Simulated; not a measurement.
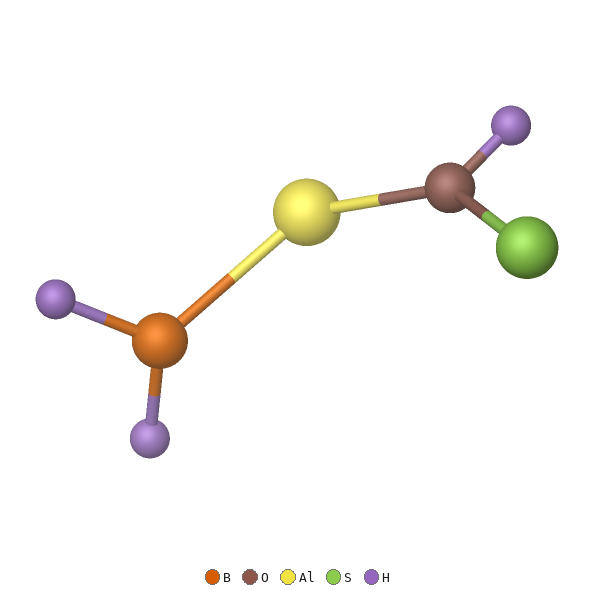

State: charge −1, singlet. The geometry was computed by an optimisation with PBE-D4/def2-SVPD. No frequency run is at hand to confirm it as a minimum. Method: RKS PBE-D4/def2-SVPD.

Computed properties:

The species is AlBH₃OS⁻.
- dispersion correction: −15.5 kJ/mol

Time and hardware: the run behind this (7 atoms in its input) took 21 s (wall time) on 2 threads of AMD EPYC 7B13. The host was shared, so the time is rough. The program was a development build.
